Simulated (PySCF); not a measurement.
# C8H16AlN: what the fields show

Input file:

```
{"job": {"kind": "nmr", "xc": "PBE0", "basis": "pcSseg-1"}, "charge": 0, "multiplicity": 1}
C      4.551804     0.041744     0.661303
C      3.195739     0.121520     0.144736
C      2.066701     0.192442    -0.292367
C      0.710210     0.269805    -0.832425
C      0.534519    -0.450230    -2.179207
C     -0.918746    -0.357792    -2.659321
Al    -2.053984    -0.150604    -1.022136
N     -0.321899    -0.212819     0.139239
C     -0.398621     0.666443     1.310031
C     -0.080331    -1.598150     0.564029
H      4.907943     1.025979     1.002975
H      4.609853    -0.652355     1.514084
H      5.247720    -0.319773    -0.111480
H      0.463562     1.334809    -0.996409
H      0.851930    -1.498584    -2.056838
H      1.261776    -0.006694    -2.879654
H     -1.047630     0.533053    -3.298204
H     -1.171285    -1.224479    -3.290159
H     -2.924561    -1.375107    -0.450801
H     -2.600046     1.334782    -0.723972
H     -0.610290     1.693244     0.984206
H      0.546806     0.647668     1.878056
H     -1.220098     0.334708     1.959785
H      0.897563    -1.688547     1.065246
H     -0.105244    -2.271081    -0.302193
H     -0.880754    -1.903107     1.249889
```

Launched as:

```sh
OMP_NUM_THREADS=1 python probes_run.py task.json out
```

Geometry: PBE0-D3(BJ)/def2-SVP.

Computed with PBE0/pcSseg-1, SCF density, gas phase, non-relativistic (PySCF).

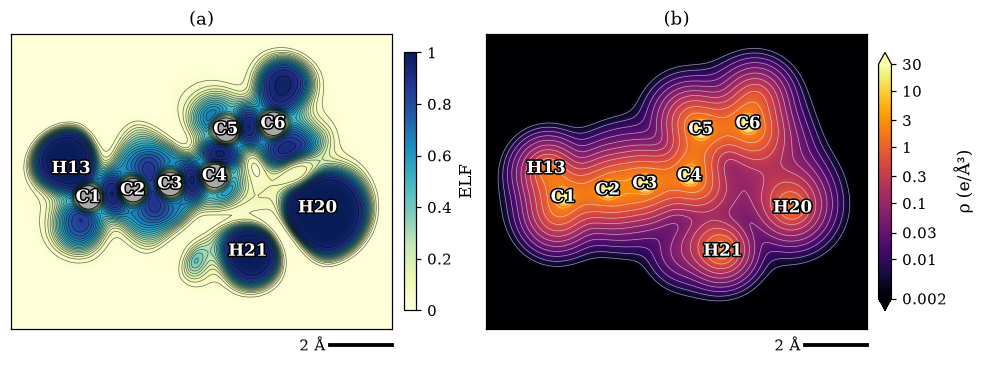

Figure 1. (a) ELF; (b) total electron density on the plane of atoms C4, C5 and C6. Grey discs cover the atomic cores in the ELF map.

Interpret the plot.

- The plane passes through C and H nuclei.
- C–C (1.21 Å): ρ is about 2.6 e/Å³ halfway; the ELF peaks at about 0.85 between the atoms; a multiple bond.
- C–H (1.10 Å): the density is about 1.9 e/Å³ at the midpoint; the ELF climbs to about 1 towards the hydrogen, as it does in any bond to H (a covalent bond by its length).

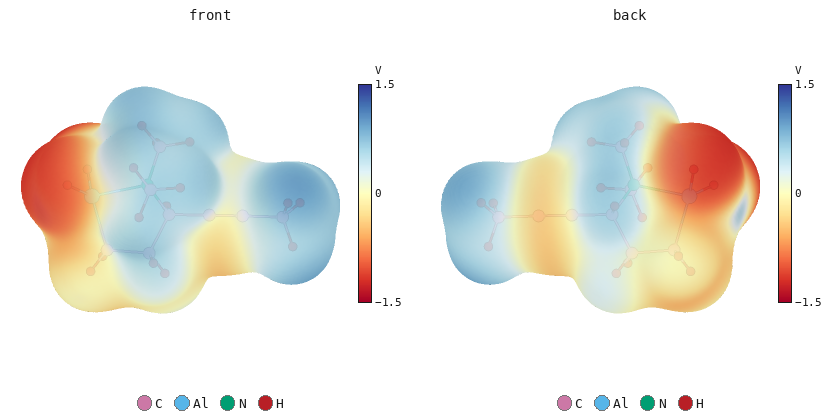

Figure 2. The molecular electrostatic potential painted on the density surface at 0.001 e/bohr³, seen from the front and from behind; the colour scale runs from red (negative) to blue (positive).

Where is the surface potential most negative and most positive?

The most negative region (about −1.2 V) lies over H19 and H20, the most positive (about +0.9 V) over H11 and H12.

Cost: the PBE0/pcSseg-1 NMR shielding run behind this (26 atoms in its input) needed 2.4 min of wall time on one thread of Arm Neoverse N1, with a peak memory of 1.3 GiB. The host was shared, so the time is rough.
